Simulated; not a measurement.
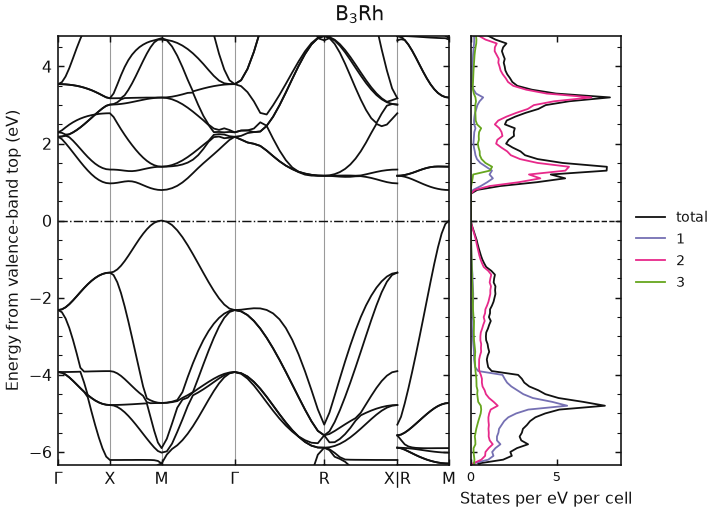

Band structure and density of states. Energies are counted from the top of the valence band. The partial curves are projected on Löwdin-orthogonalised atomic shells.

System: B3Rh, space group Pm-3m (No. 221), 4 atoms in the cell.

Level of theory: DFT PBE, scalar-relativistic, plane waves, PAW, no spin polarisation, 8×8×8 k mesh.

> Assign each number in the legend. The candidates: B 2p, B 2s, Rh 4d.

1 is Rh 4d; 2 is B 2p; 3 is B 2s.

> Is there a gap? Give its size, its kind and where the band edges lie.

The bands leave a gap. The gap along this path is 0.79 eV and direct: both edges lie at M.

The structure is an invented one, so it need not be a known or stable phase.

Time and hardware: the PBE single point behind this (4 atoms in its input) took 54 s (wall time) on one thread of Intel Xeon Platinum 8375C (Ice Lake), with a peak memory of 0.41 GiB. The host was shared, so the time is rough. The program was a development build.
